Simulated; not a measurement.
## Band gap of Ge2H (hydrogen-terminated (001) film, symmetric dihydride, 8 layers) from density functionals to GW

What gap does each level of theory give for Ge2H (hydrogen-terminated (001) film, symmetric dihydride, 8 layers), and in what time?

Method: density functionals, hybrids and G0W0, plane waves, PAW.

## (1) The structure

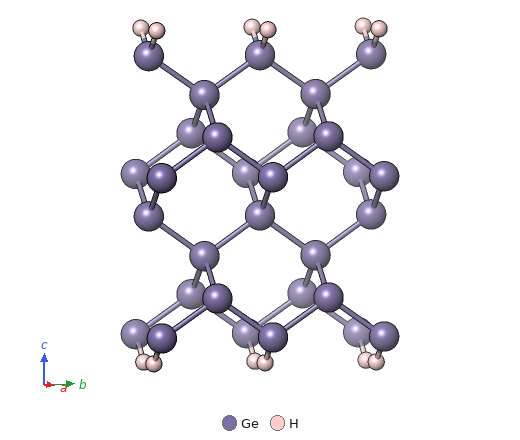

Start, viewed from the side, with the c axis up; germanium purple, hydrogen pink. 1×2×1 cells are drawn. Some periodic images of atoms are drawn too.

The cell holds 12 atoms: 8 Ge and 4 H. Its edges and angles: a = 4.001 Å, b = 4.001 Å, c = 46.600 Å, α = 90.0°, β = 90.0°, γ = 90.0°. It derives from Ge. Vacuum lies along c.

The structure was relaxed with PBEsol (ions only). The runs that relaxed it are not among those shown. The Coulomb interaction is cut off across the vacuum.

The logs state that the PAW files were generated under PBE.

## (2) PBEsol on the 6×6×1 mesh

Levels along a band path and on the mesh show where this functional puts the band edges.

This step: DFT, PBEsol, plane waves, PAW; PAW set soft_1.

The input, input.yaml:

```yaml
crystal:
  lattice:
    - [4.000810168, 0.0, 0.0]
    - [0.0, 4.000810168, 0.0]
    - [0.0, 0.0, 46.6]
  atoms:
    - { symbol: Ge, position: [0.0, 0.0, 0.3945543886] }
    - { symbol: Ge, position: [1.0, 0.5, 0.4242338144] }
    - { symbol: Ge, position: [0.5, 0.5, 0.454530241] }
    - { symbol: Ge, position: [0.5, 1.0, 0.4848297431] }
    - { symbol: Ge, position: [0.0, 0.0, 0.5151702569] }
    - { symbol: Ge, position: [1.0, 0.5, 0.545469759] }
    - { symbol: Ge, position: [0.5, 0.5, 0.5757661856] }
    - { symbol: Ge, position: [0.5, 1.0, 0.6054456114] }
    - { symbol: H, position: [0.3047525499, 1.0, 0.3744762731] }
    - { symbol: H, position: [0.6952474501, 1.0, 0.3744762731] }
    - { symbol: H, position: [0.1952474501, 1.0, 0.6255237269] }
    - { symbol: H, position: [0.8047525499, 0.0, 0.6255237269] }
  periodic: [true, true, false]
kpoints:
  mp_grid: { grid: [6, 6, 1] }
  band_path:
    path: [[0, 0, 0], [0.5, 0, 0], [0.5, 0.5, 0], [0, 0.5, 0], [0, 0, 0]]
    npoints: 10
hamiltonian:
  xc: pbesol
  pseudopotentials: { kind: paw, paw: { folder: soft_1 }, xc_functional: pbe }
scf:
  occupations: { method: fermi_dirac, width: 0.02 }
  n_extra_bands: 8
output:
  eigenvalues: true
  write_density: true
  write_potential: true
  elf: true
  volumetric_format: npy
```

The run is started by

```console
> dft run input.yaml --threads 3 --pin off --max-ram 92160MiB --backend cuda --events-out ev --progress --plain --runs-dir out --devices 1 --max-vram 13GiB
```

Numbers of over 12 decimals in the logs are rounded to 6 here.

Output:

```text
scf.n_extra_bands = 8 over 58 filled bands (N_el = 116.0): the run solves 66 bands
GPUs: using 1 of 1 available (devices: 1).
Engine: dft, x86_64-unknown-linux-gnu
Pseudopotentials: kind: paw
Pseudopotential: Ge, paw, valence charge 14, recommended cutoff 420 eV (normal), soft_1/Ge.paw
Pseudopotential: H, paw, valence charge 1, recommended cutoff 420 eV (normal), soft_1/H.paw
Functional definition: PBEsol
  exchange = pbesol_x
  correlation = pbesol_c
device memory: the entry about to start is reckoned to put 6.9 GiB on a device that reports 39.7 GiB free (of which the cap on the GPU budget leaves the run 13.0 GiB)
GPU FFT provider: cuFFT
GPU libraries: cuBLAS 13.8.2, cuFFT 12.4.0, cuSOLVER 12.3.4
Crystal: 12 atoms, lattice volume = 745.902 Å³
Basis set: ecut = 420 eV, 14603 PW (Γ)
Bands: 66, of which v1, the nominal top of the filled ones, is band 58 counted from 1 (57 counted from 0)
Symmetry: 8 space group operations
Space group: Pmma (ITA 51), of the structure as read, at distance tolerance 9.1e-5 Å
k-points: 16 of 36
Non-local potential: Ge, projectors of the file, l = 0: 2, l = 1: 2, l = 2: 3, l = 3: 1
Non-local potential: H, projectors of the file, l = 0: 2, l = 1: 1
PAW form: soft (Blöchl's): semilocal exchange-correlation on the pseudo side does not see the compensation charge
PAW frozen core: Ge, regenerated for the run's functional, and the local potential with it (the file was generated under x = pbe(κ = 0.804, μ = 0.219515), c = pbe(β = 0.066725))
PAW one-centre angular grid: Ge, 590 points (default); XC on 64 Gauss nodes
PAW one-centre angular grid: H, 110 points (default); XC on 64 Gauss nodes
Initial density: superposition of atomic densities (neutral atoms: chi_scale 0, normalization atom)
Initial wavefunctions: pseudopotential atomic-orbital guess
GPU buffer pool allocated for 233280 grid points (all kernels)
GPU transforms: local potential and band sums: pruned to the plane-wave sphere, on 27×27×320
Functional: x = pbesol(κ = 0.804, μ = 0.123457), c = pbesol(β = 0.046)
SCF iter   1: F=—  HF=-34090.429207 eV  |F-HF|=—  |Δ(HF+E_count)|=         —  Δρ=2.62e-2  dr2=4.32e0  ethr=3.10e-3  ⟨swp⟩=10.1  Hψ=4796  notcnv=0
preconditioner: auto → Resta (q_TF=auto, 2.001 Å⁻¹)  ε∞=1.5  [insulator: Δε(μ)=0.990 eV  Ē_g=21.232 eV  σ=0.020 eV  W_gap=1.00  n_scr=104 (ndim 8)  ℏωp=14.6 eV  f_vac=0.694  D(μ)=0.00/eV (n_scr^D=0)  ε∞_Penn≈1.5  vacuum switching on, ρ_ref=3.3e-2 e/Å³]
SCF iter   2: F=—  HF=-34089.506222 eV  |F-HF|=—  |Δ(HF+E_count)|=   9.23e-1  Δρ=1.15e-2  dr2=1.10e0  ethr=3.10e-3  ⟨swp⟩=3.0  Hψ=1540  notcnv=0  defer=51
SCF iter   3: F=—  HF=-34089.961277 eV  |F-HF|=—  |Δ(HF+E_count)|=   4.55e-1  Δρ=6.55e-3  dr2=5.35e0  ethr=9.51e-4  ⟨swp⟩=4.6  Hψ=2132  notcnv=0  defer=44  recentre
SCF iter   4: F=—  HF=-34089.280975 eV  |F-HF|=—  |Δ(HF+E_count)|=   6.80e-1  Δρ=1.56e-3  dr2=2.76e-2  ethr=9.51e-4  ⟨swp⟩=3.9  Hψ=1581  notcnv=0  defer=54
SCF iter   5: F=—  HF=-34089.278375 eV  |F-HF|=—  |Δ(HF+E_count)|=   2.60e-3  Δρ=7.40e-4  dr2=1.78e-3  ethr=2.38e-5  ⟨swp⟩=3.2  Hψ=1689  notcnv=0  defer=56
SCF iter   6: F=—  HF=-34089.279146 eV  |F-HF|=—  |Δ(HF+E_count)|=   7.71e-4  Δρ=1.50e-4  dr2=1.67e-4  ethr=1.54e-6  ⟨swp⟩=2.8  Hψ=1614  notcnv=0  defer=56
SCF iter   7: F=—  HF=-34089.279135 eV  |F-HF|=—  |Δ(HF+E_count)|=   1.15e-5  Δρ=3.03e-5  dr2=6.33e-6  ethr=1.44e-7  ⟨swp⟩=3.8  Hψ=2275  notcnv=0  defer=56
SCF iter   8: F=—  HF=-34089.279414 eV  |F-HF|=—  |Δ(HF+E_count)|=   2.79e-4  Δρ=1.13e-5  dr2=8.53e-7  ethr=5.45e-9  ⟨swp⟩=2.4  Hψ=1949  notcnv=0  defer=56
SCF iter   9: F=-34089.279414 eV  HF=-34089.279414 eV  |F-HF|=4.47e-8  |Δ(HF+E_count)|=   8.40e-7  Δρ=2.57e-6  dr2=4.95e-8  ethr=8.62e-11  ⟨swp⟩=13.1  Hψ=5607  notcnv=0
SCF 1 converged in 9 iterations: F = -34089.279414 eV  dr2 = 4.95e-8
[...]
device memory: the entry about to start is reckoned to put 5.1 GiB on a device that reports 50.0 GiB free (of which the cap on the GPU budget leaves the run 12.9 GiB)
NSCF: frozen V_eff on 41 k-points
WARN: The output density's exchange-correlation potential varies sharply where the density is thin. Do not read a vacuum level from v_tot or v_xc, or from such a field of the output density. On a cell that repeats whose density bears no net charge and no dipole along the vacuum's axis use v_es (v_loc + v_h of the components); under efield.dipole_correction with no amplitude use v_es + v_field, which holds any externa [...]
SCF converged after 9 iterations
Free energy (F): -34089.279414 eV
Harris-Foulkes:  -34089.279414 eV  (|F-HF|=4.47e-8)
Internal energy: -34089.279414 eV  (E = F + TS)
E sigma→0 (E₀):  -34089.279414 eV
Fermi energy:    -4.060473 eV
--- Per-component energies (eV) ---
  E_band       = -2652.622743
  E_kinetic    = 796.297027
  E_local      = -608800.220874  (includes V_loc(G=0)·N_el)
  E_nonlocal   = 1761.492345
  E_hartree    = 303249.370043
  E_xc         = -602.537798
  E_vxc        = -565.323984  (∫ρ·V_xc dr)
  E_paw        = -15785.504442  (= ΣΔE_a)
  E_vpaw       = -2343.661334  (= ΣTr[D̂ρ^β])
  E_aug_tail   = -0.003549  (compensation charges beyond the density's cutoff)
  E_ewald      = 285284.484332
  E_core_change = 7.343502  (= ΣΔE_core)
  E_smearing   = -0.000000  (= −TS)
  E_closure    = -0.000000  (closes the sum)
  Σ components = -34089.279414   (vs F -34089.279414, Δ=0.00e0)
--- Band table (eV; the first three rows and the last of 16) ---
  k-point 0: bands = [... 54 lower, -5.5489, -5.5031, -4.5826, -4.5714, -3.5579, -3.4156, -3.3963, -2.8054, ... 4 higher]
  k-point 1: bands = [... 54 lower, -5.8517, -5.5246, -5.1937, -4.6647, -3.0898, -2.8525, -2.8133, -1.9641, ... 4 higher]
  k-point 2: bands = [... 54 lower, -6.0777, -5.9719, -5.5073, -5.0070, -3.2527, -3.2427, -2.6694, -1.5488, ... 4 higher]
  k-point 15: bands = [... 54 lower, -7.3503, -7.3503, -7.3371, -7.3371, -2.8991, -2.8991, -2.7629, -2.7629, ... 4 higher]
  ° read free of the cell's end (the report's vacuum.weakly_bound_levels)
```

Run time: 11 s. Hardware: 1 × NVIDIA H100 80GB HBM3 (shared by 6 runs) with 3 threads of AMD EPYC 7R13 (Zen 3), shared host; peak memory 1.3 GiB.

This step gave:

```
filled bands                    : 58
gap                             : 1.014 eV
valence top at                  : Γ
conduction bottom at            : Γ
least direct gap                : 1.014 eV
cell height                     : 46.60 Å
thickness between outer atoms   : 11.70 Å
ionisation potential (top face) : 4.571 eV
electron affinity (top face)    : 3.558 eV
```

Over mesh and path the gap is 1.014 eV, direct, at k = Γ. The program's warnings for this run: xc potential rough in thin density.

## (3) PBEsol+SOC on the 6×6×1 mesh

This run has two-component orbitals with spin-orbit coupling.

This step: DFT, PBEsol with spin-orbit coupling, plane waves, PAW; PAW set soft_1.

input.yaml: that of step 2 with these lines changed.

```diff
@@ -22,15 +22,14 @@
   band_path:
-    path: [[0, 0, 0], [0.5, 0, 0], [0.5, 0.5, 0], [0, 0.5, 0], [0, 0, 0]]
-    npoints: 10
+    path: [[0.0, 0.0, 0.0], [0.5, 0.0, 0.0], [0.5, 0.5, 0.0], [0.0, 0.5, 0.0]]
+    npoints: 1
 hamiltonian:
   xc: pbesol
-  pseudopotentials: { kind: paw, paw: { folder: soft_1 }, xc_functional: pbe }
+  pseudopotentials: { kind: paw_fr, paw: { folder: soft_1 }, xc_functional: pbe }
 scf:
   occupations: { method: fermi_dirac, width: 0.02 }
-  n_extra_bands: 8
+  n_extra_bands: 16
+magnetization:
+  noncollinear: true
+  spin_orbit: true
 output:
   eigenvalues: true
-  write_density: true
-  write_potential: true
-  elf: true
-  volumetric_format: npy
```

Output:

```text
[...]
GPUs: using 1 of 1 available (devices: 1).
[...]
non-collinear run that drives no moment, with spin-orbit: no starting moment large enough to seed its density (crystal.atoms[].spin), no starting occupations that ask for one, no magnetisation constraint and no magnetic field, so the semilocal B_xc is pinned to zero
[...]
GPU FFT provider: cuFFT
GPU libraries: cuBLAS 13.8.2, cuFFT 12.4.0, cuSOLVER 12.3.4
Crystal: 12 atoms, lattice volume = 745.902 Å³
Basis set: ecut = 420 eV, 14603 PW (Γ)
Bands: 132, of which v1, the nominal top of the filled ones, is band 116 counted from 1 (115 counted from 0)
Symmetry: 8 space group operations + 8 with time reversal
[...]
k-points: 16 of 36
Projection manifold: j_resolved (fully-relativistic pseudo-atomic orbitals)
[...]
GPU buffer pool allocated for 233280 grid points (all kernels)
[...]
site 8: m = (+0.0000, +0.0000, +0.0000) μB, |m| = 0.0000 μB  (R = 0.63 Å)
  site 9: m = (+0.0000, +0.0000, +0.0000) μB, |m| = 0.0000 μB  (R = 0.63 Å)
  site 10: m = (+0.0000, +0.0000, +0.0000) μB, |m| = 0.0000 μB  (R = 0.63 Å)
  site 11: m = (+0.0000, +0.0000, +0.0000) μB, |m| = 0.0000 μB  (R = 0.63 Å)
Free energy (F): -34090.032875 eV
[...]
Internal energy: -34090.032875 eV  (E = F + TS)
E sigma→0 (E₀):  -34090.032875 eV
Fermi energy:    -4.026339 eV
[...]
--- Band table (eV; the first three rows and the last of 16) ---
  k-point 0: bands = [... 112 lower, -4.6502, -4.6502, -4.4961, -4.4961, -3.5551, -3.5551, -3.4138, -3.4138, ... 12 higher]
  k-point 1: bands = [... 112 lower, -5.1979, -5.1979, -4.6551, -4.6551, -3.0889, -3.0889, -2.8530, -2.8530, ... 12 higher]
  k-point 2: bands = [... 112 lower, -5.4981, -5.4981, -5.0035, -5.0035, -3.2518, -3.2518, -3.2416, -3.2416, ... 12 higher]
  k-point 15: bands = [... 112 lower, -7.3291, -7.3291, -7.3291, -7.3291, -2.8981, -2.8981, -2.8981, -2.8981, ... 12 higher]
  ° read free of the cell's end (the report's vacuum.weakly_bound_levels)
[key lines of the parts left out:]
SCF converged after 9 iterations
Magnetization: |M| = 0.0000 μB,  M = (+0.0000, +0.0000, +0.0000) μB
```

Run time: 19 s. Hardware: 1 × NVIDIA H100 80GB HBM3 (shared by 6 runs) with 3 threads; peak memory 1.3 GiB; 35 s of CPU time.

This step gave:

```
gap                             : 0.9410 eV
valence top at                  : Γ
conduction bottom at            : Γ
least direct gap                : 0.9410 eV
cell height                     : 46.60 Å
thickness between outer atoms   : 11.70 Å
ionisation potential (top face) : 4.496 eV
electron affinity (top face)    : 3.555 eV
```

Over mesh and listed points the gap is 0.941 eV, direct, at k = Γ. PBEsol+SOC against PBEsol: 0.941 − 1.014 = −0.073 eV, with the same mesh, set of files (read in its fully relativistic form for the spin-orbit run) and cutoff, and both edges at the same k points. The spin-orbit run sees mesh and listed points alone, so its gap is an upper bound: the coupling can move an edge off these points, and the change over the zone, its sign included where it is small, is not known.

## (4) HSE06 on the 6×6×1 mesh

HSE06 mixes in a quarter of exact exchange at short range.

This step: DFT, HSE06, plane waves, PAW; PAW set soft_1.

input.yaml: that of step 3 with these lines changed.

```diff
@@ -25,11 +25,12 @@
 hamiltonian:
-  xc: pbesol
-  pseudopotentials: { kind: paw_fr, paw: { folder: soft_1 }, xc_functional: pbe }
+  xc: hse06
+  pseudopotentials: { kind: paw, paw: { folder: soft_1 } }
 scf:
-  occupations: { method: fermi_dirac, width: 0.02 }
-  n_extra_bands: 16
-magnetization:
-  noncollinear: true
-  spin_orbit: true
+  occupations: { method: fixed }
+  n_extra_bands: 8
 output:
   eigenvalues: true
+  write_density: true
+  write_potential: true
+  elf: true
+  volumetric_format: npy
```

Output:

```text
[...]
GPUs: using 1 of 1 available (devices: 1).
[...]
davidson cushion auto → on  (no smearing: the cushion is to keep the highest requested band from converging to the state above it; pin scf.eigensolver.cushion to override)
[...]
GPU FFT provider: cuFFT
GPU libraries: cuBLAS 13.8.2, cuFFT 12.4.0, cuSOLVER 12.3.4
Crystal: 12 atoms, lattice volume = 745.902 Å³
Basis set: ecut = 420 eV, 14603 PW (Γ)
[...]
k-point 0: bands = [... 54 lower, -5.9700, -5.8222, -4.9637, -4.9259, -3.1622, -3.1180, -3.0346, -2.5035, ... 4 higher]
  k-point 1: bands = [... 54 lower, -6.2558, -6.0299, -5.5477, -5.0585, -2.7646, -2.4452, -2.4195, -1.5706, ... 4 higher]
  k-point 2: bands = [... 54 lower, -6.5674, -6.3920, -5.9817, -5.4117, -2.8509, -2.8409, -2.2998, -1.1284, ... 4 higher]
  k-point 15: bands = [... 54 lower, -8.0013, -8.0013, -7.9313, -7.9313, -2.5986, -2.5986, -2.4300, -2.4300, ... 4 higher]
  the weakly bound empty levels are not read free of the cell's end (exact_exchange)
[key lines of the parts left out:]
Free energy (F): -34429.290966 eV
Fermi energy:    -4.925933 eV
```

It took 2.4 min on 1 × NVIDIA H100 80GB HBM3 (shared by 6 runs) with 3 threads; peak memory 2.8 GiB; 3.3 min of CPU time.

Numbers from this step:

| Quantity | Value |
| --- | --- |
| gap | 1.764 eV |
| valence top at | Γ |
| conduction bottom at | Γ |
| least direct gap | 1.764 eV |
| ionisation potential (top face) | 4.926 eV |
| electron affinity (top face) | 3.162 eV |
| exact-exchange fraction | 0.25 |

Over mesh and listed points the gap is 1.764 eV, direct, at k = Γ. HSE06 against PBEsol: 1.764 − 1.014 = +0.750 eV, with the same mesh, files and cutoff, and both edges at the same k points. The program's warnings for this run: xc potential rough in thin density.

[end of part 1 of 2]

[Paths, hosts, dates, memory and timing lines, banners, echoed tables and standing remarks are left out of the program output.]

[Logs are printed without paths, hosts, clocks, repeated set-up lines and the standing remarks that a program may print on its own settings, such as how far it seeks lower states.]

[Runs of the session that timed out or met a known fault of the program may be left out.]

[Cells called generated may have been cut or substituted from an entry of the Crystallography Open Database or the Materials Project.]

[Hosts, paths, dates, database ids (printed as entryN), source tags and the programs' standing remarks are cut or masked in the printed files.]
